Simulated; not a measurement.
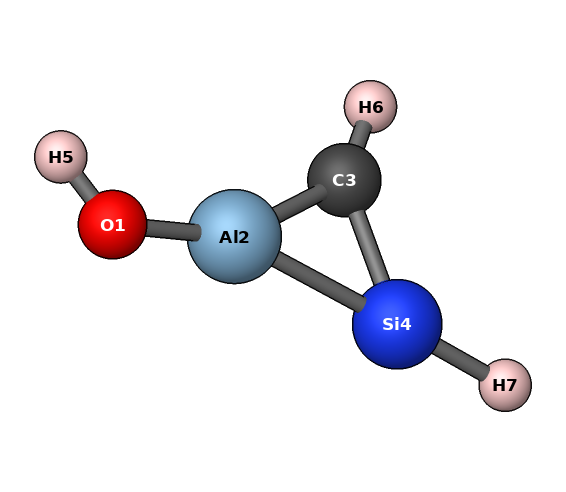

The questions are on Mulliken charges. The geometry was computed by an optimisation with PBE0-D4/def2-TZVP. No frequency run is at hand to confirm it as a minimum. Level of theory: RKS PBE0-D4/def2-TZVP.

Question: Which atom carries the highest charge (most positive or least negative)?

Answer: Al2 (0.40 e).

Question: And the lowest?

Answer: O1 (−0.54 e).

List the Mulliken charges.

```csv
atom,value (e)
O1,−0.54
Al2,0.40
C3,−0.36
Si4,0.04
H5,0.32
H6,0.14
H7,−0.01
```

Mulliken values depend strongly on the basis set and can even reverse the polarity of a bond.

Timing: the PBE0-D4/def2-TZVP run behind this (7 atoms in its input) took 20 s of wall time on 2 threads of Arm Neoverse V2. The host was shared, and the program was a development build.
